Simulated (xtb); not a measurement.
# Molecular dynamics, with input and output: CH3NO2Si (charge −1)

- system: CH3NO2Si, charge −1, multiplicity 2
- method: GFN2-xTB, ALPB solvent ether (xtb 6.7.1)

The dynamics carries a metadynamics bias. The geometry comes from this level: GFN2-xTB.

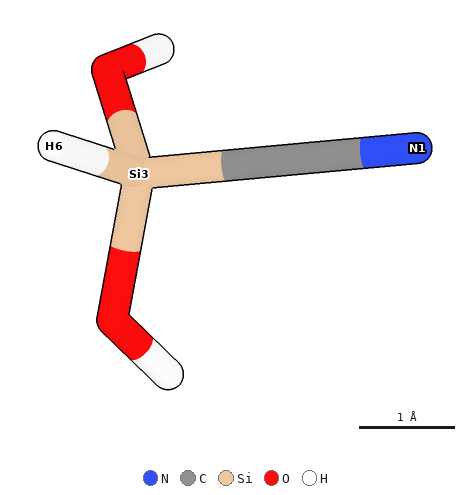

The input geometry (stick view, seen at a tilt; atoms are numbered from 1 in the order of the input). Bond lengths as drawn: C–N 1.15 Å, C–Si 1.88 Å, H–O 0.95 Å, H–Si 1.44 Å and O–Si 1.62 Å.

### The input (coord)
```
$coord
      1.847301773128     -3.543519942592      3.085941658775  n
      1.061742623121     -1.837153943839      2.011159925394  c
     -0.227315155531      0.955464425872      0.235818923092  si
      1.777344111994      1.728948225943     -1.941051086171  o
     -3.035334793158      0.257305109129     -0.760255717198  o
     -0.517520396490      3.185530225543      1.776248070842  h
      2.667934240008      0.595414907347     -3.019404401927  h
     -3.574152403072     -1.341989007403     -1.388457372808  h
$end
```

### File detailed.inp
```
$md
   temp=298.15
   time=0.2
   step=4
   dump=20
   hmass=4
   shake=2
   nvt=false
   sccacc=2
$metadyn
   kpush=0.08
   alp=0.6
$wall
   potential=logfermi
   sphere: 6.4, all
$end
```

Hardware: 1 thread of Arm Neoverse V1, 24 GiB of memory available, shared host.

Run as:
```bash
xtb coord --metadyn 10 --alpb ether -c -1 -u 1 -I detailed.inp --gfn 2 > xtb.out
```

### What the program printed
```
* xtb version 6.7.1
   ID    Z sym.   atoms
    1    7 n      1
    2    6 c      2
    3   14 si     3
    4    8 o      4, 5
    5    1 h      6-8
spherical wallpotential with radius    3.3867345 Å

           -------------------------------------------------
          |                Calculation Setup                |
           -------------------------------------------------

          program call               : xtb coord --metadyn 10 --alpb ether -c -1 -u 1 -I detailed.inp --gfn 2
          coordinate file            : coord
          omp threads                :                     1

           -------------------------------------------------
          |                 G F N 2 - x T B                 |
           -------------------------------------------------

      * Hamiltonian:
        H0-scaling (s, p, d)           1.850000    2.230000    2.230000
        zeta-weighting                 0.500000
      * Dispersion:
        s8                             2.700000
        a1                             0.520000
        a2                             5.000000
        s9                             5.000000
      * Repulsion:
        kExp                           1.500000    1.000000
        rExp                           1.000000
      * Coulomb:
        alpha                          2.000000
        third order                    shell-resolved
        anisotropic                    true
        a3                             3.000000
        a5                             4.000000
        cn-shift                       1.200000
        cn-exp                         4.000000
        max-rad                        5.000000

      * Solvation model:               ALPB
        Solvent                        ether
        Parameter file                 internal GFN2-xTB/ALPB
        Dielectric constant                4.3300E+00
        Reference state                gsolv [1 M gas/solution]
        Free energy shift                  4.9534E-03 Eh       3.1083E+00 kcal/mol
        Temperature                        2.9815E+02 K
        Density                            7.1300E-01 kg/L
        Solvent mass                       7.4120E+01 g/mol
        Interaction kernel             P16
        Born radius scaling (c1)           1.5847E+00
        Born radii integrator          GBOBC
        Born offset                        0.0000E+00 a0       0.0000E+00 AA
        H-bond correction              true
        Ion screening                  false
        Surface tension                    1.0000E-05 Eh       1.5569E+01 dyn/cm
        Grid points                               230 per atom

          ...................................................
          :                      SETUP                      :
          :.................................................:
          :  # basis functions                  29          :
          :  # atomic orbitals                  28          :
          :  # shells                           14          :
          :  # electrons                        29          :
          :  max. iterations                   250          :
          :  Hamiltonian                  GFN2-xTB          :
          :  restarted?                      false          :
          :  GBSA solvation                   true          :
          :  PC potential                    false          :
          :  electronic temp.          300.0000000     K    :
          :  accuracy                    1.0000000          :
          :  -> integral cutoff          0.2500000E+02      :
          :  -> integral neglect         0.1000000E-07      :
          :  -> SCF convergence          0.1000000E-05 Eh   :
          :  -> wf. convergence          0.1000000E-03 e    :
          :  Broyden damping             0.4000000          :
          :  net charge                         -1          :
          :  unpaired electrons                  1          :
          ...................................................

 iter      E             dE          RMSdq      gap      omega  full diag
   1    -16.8356765 -0.168357E+02  0.818E+00    0.36       0.0  T
   2    -16.8573985 -0.217220E-01  0.689E+00    0.51       1.0  T
   3    -16.8580348 -0.636362E-03  0.335E+00    0.35       1.0  T
   4    -16.8608153 -0.278046E-02  0.189E+00    0.51       1.0  T
   5    -16.8684020 -0.758670E-02  0.816E-01    0.37       1.0  T
   6    -16.8730714 -0.466939E-02  0.414E-01    0.41       1.0  T
   7    -16.8731293 -0.579271E-04  0.216E-01    0.42       1.0  T
   8    -16.8734164 -0.287069E-03  0.378E-02    0.43       1.0  T
   9    -16.8734215 -0.512706E-05  0.109E-02    0.44       3.2  T
  10    -16.8734215 -0.553001E-07  0.198E-03    0.44      17.8  T
  11    -16.8734216 -0.106498E-07  0.449E-04    0.44      78.8  T
  12    -16.8734216  0.567407E-09  0.373E-04    0.44      94.7  T

   *** convergence criteria satisfied after 12 iterations ***

         #    Occupation            Energy/Eh            Energy/eV
      -------------------------------------------------------------
         1        2.0000           -0.6765556             -18.4100
       ...           ...                  ...                  ...
         9        2.0000           -0.3813625             -10.3774
        10        2.0000           -0.3761196             -10.2347
        11        2.0000           -0.3553275              -9.6690
        12        2.0000           -0.3298687              -8.9762
        13        2.0000           -0.3229238              -8.7872
        14        2.0000           -0.2731192              -7.4320
        15        0.9998           -0.1016863              -2.7670 (HOMO)
        16        0.0002           -0.0856189              -2.3298 (LUMO)
        17                         -0.0305937              -0.8325
        18                          0.0132776               0.3613
        19                          0.0437768               1.1912
        20                          0.1604830               4.3670
       ...                                ...                  ...
        28                          1.2159359              33.0873
      -------------------------------------------------------------
                  HL-Gap            0.0160674 Eh            0.4372 eV
             Fermi-level           -0.1405277 Eh           -3.8240 eV

 SCC (total)                   0 d,  0 h,  0 min,  0.004 sec
 SCC setup                      ...        0 min,  0.000 sec (  3.987%)
 Dispersion                     ...        0 min,  0.000 sec (  0.678%)
 classical contributions        ...        0 min,  0.000 sec (  0.148%)
 integral evaluation            ...        0 min,  0.001 sec ( 12.659%)
 iterations                     ...        0 min,  0.003 sec ( 57.473%)
 molecular gradient             ...        0 min,  0.001 sec ( 22.803%)
 printout                       ...        0 min,  0.000 sec (  1.943%)

         :::::::::::::::::::::::::::::::::::::::::::::::::::::
         ::                     SUMMARY                     ::
         :::::::::::::::::::::::::::::::::::::::::::::::::::::
         :: total energy             -16.682734946887 Eh    ::
         :: w/o Gsasa/hb/shift       -16.672250223990 Eh    ::
         :: gradient norm              0.226941776844 Eh/a0 ::
         :: HOMO-LUMO gap              0.437217521778 eV    ::
         ::.................................................::
         :: SCC energy               -16.873417285963 Eh    ::
         :: -> isotropic ES            0.224709872063 Eh    ::
         :: -> anisotropic ES          0.007229620813 Eh    ::
         :: -> anisotropic XC          0.004847568308 Eh    ::
         :: -> dispersion             -0.005104188884 Eh    ::
         :: -> Gsolv                  -0.081379861444 Eh    ::
         ::    -> Gelec               -0.070895138547 Eh    ::
         ::    -> Gsasa               -0.008827815629 Eh    ::
         ::    -> Ghb                 -0.006610344845 Eh    ::
         ::    -> Gshift               0.004953437577 Eh    ::
         :: repulsion energy           0.190682050844 Eh    ::
         :: add. restraining           0.000000288232 Eh    ::
         :: total charge              -1.000000000000 e     ::
         :::::::::::::::::::::::::::::::::::::::::::::::::::::

           -------------------------------------------------
          |                Property Printout                |
           -------------------------------------------------

    * Orbital Energies and Occupations

         #    Occupation            Energy/Eh            Energy/eV
      -------------------------------------------------------------
         1        2.0000           -0.6765556             -18.4100
       ...           ...                  ...                  ...
         3        2.0000           -0.5679387             -15.4544
         4        2.0000           -0.4978899             -13.5483
         5        2.0000           -0.4906189             -13.3504
         6        2.0000           -0.4552925             -12.3891
         7        2.0000           -0.4120069             -11.2113
         8        2.0000           -0.4047722             -11.0144
         9        2.0000           -0.3813625             -10.3774
        10        2.0000           -0.3761196             -10.2347
        11        2.0000           -0.3553275              -9.6690
        12        2.0000           -0.3298687              -8.9762
        13        2.0000           -0.3229238              -8.7872
        14        2.0000           -0.2731192              -7.4320
        15        0.9998           -0.1016863              -2.7670 (HOMO)
        16        0.0002           -0.0856189              -2.3298 (LUMO)
        17                         -0.0305937              -0.8325
        18                          0.0132776               0.3613
        19                          0.0437768               1.1912
        20                          0.1604830               4.3670
        21                          0.1966908               5.3522
        22                          0.2019868               5.4963
        23                          0.2641990               7.1892
        24                          0.4517137              12.2918
        25                          0.7736682              21.0526
        26                          0.8847282              24.0747
       ...                                ...                  ...
        28                          1.2159359              33.0873
      -------------------------------------------------------------
                  HL-Gap            0.0160674 Eh            0.4372 eV
             Fermi-level           -0.1405277 Eh           -3.8240 eV

     #   Z          covCN         q      C6AA      α(0)
     1   7          0.911    -0.530    34.246     8.464
     2   6          1.788    -0.112    34.338     9.471
     3  14          3.345     0.424   115.328    21.472
     4   8          1.576    -0.587    24.901     6.734
     5   8          1.576    -0.587    24.911     6.735
     6   1          0.923    -0.185     9.748     4.883
     7   1          0.808     0.289     0.755     1.364
     8   1          0.808     0.288     0.756     1.366

 Mol. C6AA /au·bohr⁶  :       1357.236992
 Mol. C8AA /au·bohr⁸  :      43559.894100
 Mol. α(0) /au        :         60.488174

Wiberg/Mayer (AO) data.
largest (>0.10) Wiberg bond orders for each atom

 ---------------------------------------------------------------------------
     #   Z sym  total        # sym  WBO       # sym  WBO       # sym  WBO
 ---------------------------------------------------------------------------
     1   7      2.777 --     2      2.545     3      0.205
     2   6      3.835 --     1      2.545     3      1.173
     3  14      4.259 --     2      1.173     4      1.001     5      1.000
                             6      0.849     1      0.205
     4   8      2.018 --     3      1.001     7      0.894
     5   8      2.017 --     3      1.000     8      0.894
     6   1      0.966 --     3      0.849
     7   1      0.916 --     4      0.894
     8   1      0.917 --     5      0.894
 ---------------------------------------------------------------------------

Topologies differ in total number of bonds
Writing topology from bond orders to xtbtopo.mol

molecular dipole:
                 x           y           z       tot (Debye)
 q only:       -0.619       0.519      -1.778
   full:       -0.946       0.975      -2.524       7.286
molecular quadrupole (traceless):
                xx          xy          yy          xz          yz          zz
 q only:        4.074       6.601      -5.244      -5.012      11.044       1.170
  q+dip:        3.970       7.054      -5.084      -5.623      12.762       1.114
   full:        5.975       8.648      -6.862      -6.605      13.594       0.887

           -------------------------------------------------
          | TOTAL ENERGY              -16.682734946887 Eh   |
          | GRADIENT NORM               0.226941776844 Eh/α |
          | HOMO-LUMO GAP               0.437217521778 eV   |
           -------------------------------------------------
           -------------------------------------------------
          |                  Meta Dynamics                  |
           -------------------------------------------------
 trajectories on xtb.trj or xtb.trj.<n>

 MD time /ps        :    0.20
 dt /fs             :    4.00
 SCC accuracy       :    2.00
 temperature /K     :  298.15
 max steps          :    50
 block length (av.) :  1250
 dumpstep(trj) /fs  :   20.00     5
 dumpstep(coords)/fs: 1000.00   250
 H atoms mass (amu) :     4
 # deg. of freedom  :    17
 SHAKE on. # bonds  :           7  all: T
 --- metadynamics parameter ---
 kpush  :    0.080
 alpha  :    0.600
 update :      10
         time (ps)    <Epot>      Ekin   <T>   T     Etot       error
      0    0.00      0.00000   0.0341    0.    0.   -16.64743   -0.0012
 average properties
 Epot               :  -16.339220782467496
 Epot (accurate SCC):  -16.662811456045208
 Ekin               :   2.3246771103592516E-002
 Etot               :  -16.315974011363906
 T                  :   863.61842834780259
 normal exit of md()

------------------------------------------------------------------------
------------------------------------------------------------------------
 total:
 *  cpu-time:     0 d,  0 h,  0 min,  0.185 sec
 * ratio c/w:     1.000 speedup
 SCF:
 *  cpu-time:     0 d,  0 h,  0 min,  0.004 sec
 * ratio c/w:     1.000 speedup
 MD:
 *  cpu-time:     0 d,  0 h,  0 min,  0.173 sec
 * ratio c/w:     1.000 speedup
```

### Standard error
```
normal termination of xtb
```

### Trajectory as extended XYZ (Å, eV, eV/Å), 10 frames, from step=0 to step=9
```
8
Properties=species:S:1:pos:R:3 step=0 time_fs=0.0 energy=-453.92769
N     0.9776   -1.8752    1.6330
C     0.5618   -0.9722    1.0643
Si   -0.1203    0.5056    0.1248
O     0.9405    0.9149   -1.0272
O    -1.6062    0.1362   -0.4023
H    -0.2739    1.6857    0.9399
H     1.4118    0.3151   -1.5978
H    -1.8914   -0.7101   -0.7347
8
Properties=species:S:1:pos:R:3 step=1 time_fs=20.0 energy=-453.80770
N     0.9196   -1.9063    1.6947
C     0.6187   -1.0293    1.0225
Si   -0.0993    0.4358    0.0899
O     0.8507    1.0280   -1.0792
O    -1.6155    0.1412   -0.3966
H    -0.1028    1.6532    0.8636
H     1.6311    0.5008   -1.2225
H    -1.9813   -0.6759   -0.7232
8
Properties=species:S:1:pos:R:3 step=2 time_fs=40.0 energy=-453.78848
N     0.8948   -1.8441    1.7723
C     0.6020   -1.2268    0.8531
Si   -0.0425    0.3781    0.1179
O     0.7977    0.9865   -1.1246
O    -1.5905    0.2640   -0.3440
H    -0.5052    1.6905    0.4976
H     1.7368    0.8746   -1.0101
H    -1.8344   -0.6318   -0.5584
8
Properties=species:S:1:pos:R:3 step=3 time_fs=60.0 energy=-453.84378
N     0.8562   -1.7397    1.6810
C     0.5006   -1.2542    0.7066
Si   -0.0330    0.4729    0.1925
O     0.8904    0.7306   -1.1117
O    -1.5316    0.1560   -0.3327
H    -0.4984    1.7685    0.6231
H     1.6065    1.3541   -1.0341
H    -1.9448   -0.6818   -0.5212
8
Properties=species:S:1:pos:R:3 step=4 time_fs=80.0 energy=-453.58711
N     0.8505   -1.8502    1.5776
C     0.4710   -1.1168    0.7841
Si   -0.0948    0.5621    0.1571
O     1.0294    0.5980   -1.0068
O    -1.5525    0.0895   -0.3666
H    -0.0871    1.8790    0.7456
H     1.1422    1.5295   -1.1715
H    -1.8209   -0.8238   -0.4116
8
Properties=species:S:1:pos:R:3 step=5 time_fs=100.0 energy=-453.40161
N     0.8501   -2.0030    1.5398
C     0.4912   -1.1125    0.9156
Si   -0.1135    0.5007    0.1646
O     1.0783    0.7504   -0.9018
O    -1.5898    0.1873   -0.4224
H    -0.1777    1.9137    0.4474
H     0.9666    1.3516   -1.6323
H    -1.5288   -0.7283   -0.1655
8
Properties=species:S:1:pos:R:3 step=6 time_fs=120.0 energy=-453.42381
N     0.7962   -2.0017    1.5578
C     0.4670   -1.1818    0.8290
Si   -0.0015    0.5349    0.2246
O     1.1076    0.8669   -0.9065
O    -1.4497    0.1412   -0.3837
H    -0.6894    1.7989    0.3236
H     0.7730    1.0260   -1.7842
H    -2.0260   -0.6058   -0.2496
8
Properties=species:S:1:pos:R:3 step=7 time_fs=140.0 energy=-453.27845
N     0.6776   -1.9206    1.5784
C     0.5565   -1.1808    0.7126
Si    0.0061    0.5553    0.2490
O     1.0747    0.9111   -0.9135
O    -1.3478   -0.0310   -0.4186
H    -0.4930    1.8660    0.5861
H     0.5900    0.8221   -1.7288
H    -2.2229   -0.3870   -0.2941
8
Properties=species:S:1:pos:R:3 step=8 time_fs=160.0 energy=-453.15473
N     0.5648   -1.9250    1.6058
C     0.7233   -1.1199    0.8069
Si   -0.0523    0.5006    0.2551
O     0.9282    0.9557   -0.9496
O    -1.2764   -0.1074   -0.6134
H    -0.1382    1.8059    0.8629
H     0.5867    0.8786   -1.8356
H    -1.9694   -0.0401    0.0372
8
Properties=species:S:1:pos:R:3 step=9 time_fs=180.0 energy=-453.32442
N     0.5294   -2.0048    1.6888
C     0.7495   -1.1277    0.9859
Si    0.0488    0.4233    0.1890
O     0.8883    1.0620   -1.0387
O    -1.2952   -0.0242   -0.5957
H    -0.4011    1.6083    0.8776
H     0.4790    1.0684   -1.8989
H    -2.0285    0.0553    0.0077
```

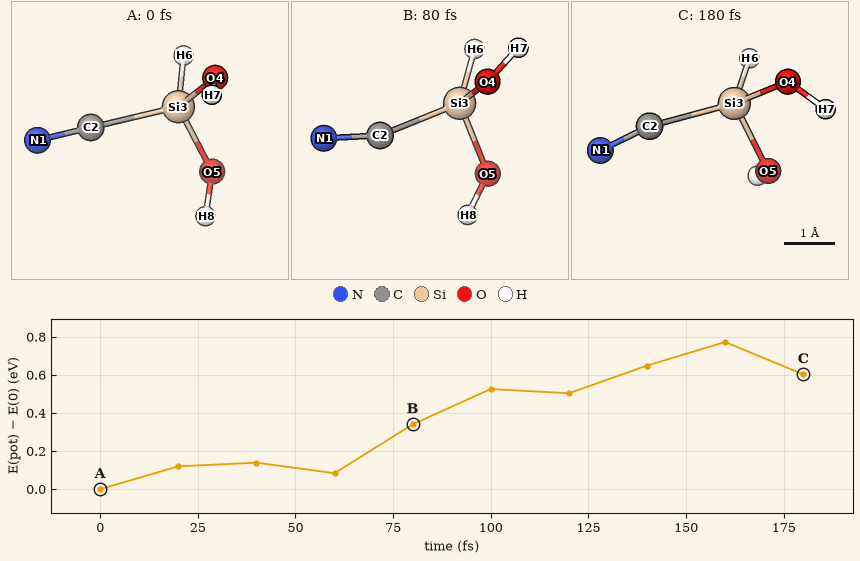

Frames of the molecular dynamics (ball-and-stick, seen at an oblique angle) above the curves, on which the letters mark them. The trajectory kept here has 10 frames over 180 fs. The potential energy ends 0.603 eV above its first value. After an unweighted best fit of the last frame on the first, the root-mean-square displacement is 0.55 Å.

### Results in brief

```csv
quantity,value
outcome,finished
trajectory,"10 frames kept, 180 fs"
electrons treated,29
potential energy (a single point apart from the frames shown),−16.682735 hartree
dispersion energy (a single point apart from the frames shown),−0.005104 hartree
solvation energy (a single point apart from the frames shown),−0.081380 hartree
basis functions (a single point apart from the frames shown),29
peak memory,0.071 GiB
```

### Remarks

So short a trajectory is not equilibrated.
